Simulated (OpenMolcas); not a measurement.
# H3MgNS (SMILES [NH2][Mg][SH]) at B3P86/cc-pV(T+d)Z (C-PCM ethanol)

What is the energy change on altering one bond length of H3MgNS at B3P86/cc-pV(T+d)Z (C-PCM ethanol)? 

Program for the calculation: OpenMolcas 26.06.

### 1 Starting point

The species is H3MgNS (6 atoms), typed as a singlet with charge 0. As SMILES, `[NH2][Mg][SH]`. Geometry: relaxed at PBE0-D4/def2-TZVP.

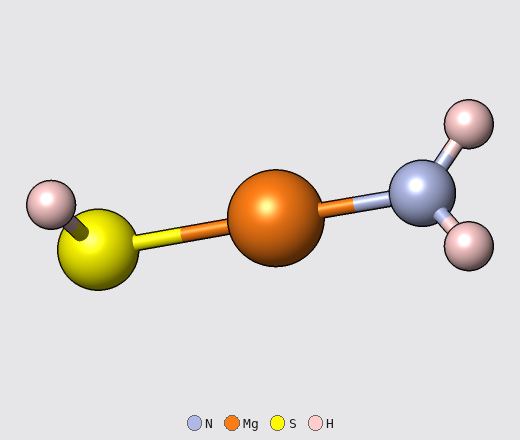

The structure, seen from a chosen angle (nitrogen light blue, magnesium orange, sulfur yellow, hydrogen pink).

### 2 The energy at B3P86/cc-pV(T+d)Z (C-PCM ethanol)

The input, test.inp:

```
* H3MgNS Kohn-Sham DFT
>>> EXPORT MOLCAS_PRINT=2
&gateway
baslib = $CurrDir
coord
6
angstrom
N       -1.031800       0.193600      -1.115500
Mg       0.046800      -0.000500       0.410900
S        1.337700      -0.230500       2.288600
H       -1.178500       1.042600      -1.640300
H       -1.568300      -0.532800      -1.565300
H        2.436200      -0.536400       1.575500
basis = cc-pVTpdZ
group = Full
rf-input
PCM-Model
Solvent=ethanol
Conductor
End of RF-Input
&seward
&scf
ksdft = HYB_GGA_XC_B3P86
prorbitals = 1 1
```

The basis set cc-pV(T+d)Z is read from a file made from the Basis Set Exchange's data (not shown).

The run is started by

```console
$ export MOLCAS_MEM=1860
$ pymolcas test.inp > test.log
```

Standard output (excerpt; [...] marks lines left out):

```text
--- Start Module: gateway ---
[...]
       Convergence after  11 Iterations
[...]
      Total electronic charge=   38.000000
      Total            charge=   -0.000000
[...]
      Dipole Moment (debye):
      Origin of the operator (angstrom)=    0.3991   -0.0644    0.9011
                   X= -8.7200E-01               Y=  8.9004E-02               Z= -2.6879E+00           Total=  2.8272E+00
      Quadrupole Moment (debye*angstrom):
[...]
--- Stop Module: scf /rc=_RC_ALL_IS_WELL_ ---
[...]
```

Wall time 45 s (1 thread of Arm Neoverse V1, shared host); peak memory 0.99 GiB.

### 3 The distorted shape, same level

The input, test.input:

```
>>> EXPORT MOLCAS_PRINT=2
&gateway
baslib = $CurrDir
coord
6
angstrom
N       -0.227030       1.283226      -0.440784
Mg       0.851570       1.089126       1.085616
S        2.142470       0.859126       2.963316
H       -0.373730       2.132226      -0.965584
H       -1.568300      -0.532800      -1.565300
H        3.240970       0.553226       2.250216
basis = cc-pVTpdZ
group = Full
rf-input
PCM-Model
Solvent=ethanol
Conductor
End of RF-Input
&seward
&scf
ksdft = HYB_GGA_XC_B3P86
prorbitals = 1 1
```

The basis set cc-pV(T+d)Z is read from a file made from the Basis Set Exchange's data (not shown).

The run is started by

```console
$ export MOLCAS_MEM=1860
$ pymolcas test.input > test.log
```

Standard output (excerpt; [...] marks lines left out):

```text
--- Start Module: gateway ---
[...]
       Convergence after  15 Iterations
[...]
      Total electronic charge=   38.000000
      Total            charge=   -0.000000
[...]
      Dipole Moment (debye):
      Origin of the operator (angstrom)=    1.1928    1.0102    1.5665
                   X=  5.5365E-01               Y=  1.7299E+00               Z= -1.3800E+00           Total=  2.2811E+00
      Quadrupole Moment (debye*angstrom):
[...]
--- Stop Module: scf /rc=_RC_ALL_IS_WELL_ ---
[...]
```

Wall time 55 s (1 thread of Arm Neoverse V1, shared host); peak memory 0.99 GiB.

### 4 What came out

At B3P86/cc-pV(T+d)Z (C-PCM ethanol):

```
                                                         quantity          value
                                        first shape: total energy  -655.08234 Eh
                                         first shape: HOMO energy       -5.76 eV
                                         first shape: LUMO energy       -0.37 eV
                                       first shape: HOMO–LUMO gap        5.39 eV
                                    distorted shape: total energy  -654.86812 Eh
                                     distorted shape: HOMO energy       -6.37 eV
                                     distorted shape: LUMO energy       -4.39 eV
                                   distorted shape: HOMO–LUMO gap        1.98 eV
energy change with the N1–H5 bond stretched from 1.009 to 2.522 Å       5.829 eV
```

In words: One bond (distorted shape) is far stretched, which a spin-restricted single reference describes badly; a broken-symmetry solution may lie lower. With the N1–H5 bond stretched from 1.009 to 2.522 Å the energy rises by 5.83 eV (134 kcal/mol). The first shape isn't relaxed at this level, so the change isn't measured from a minimum. A restricted reference can't describe the breaking bond well at this length.
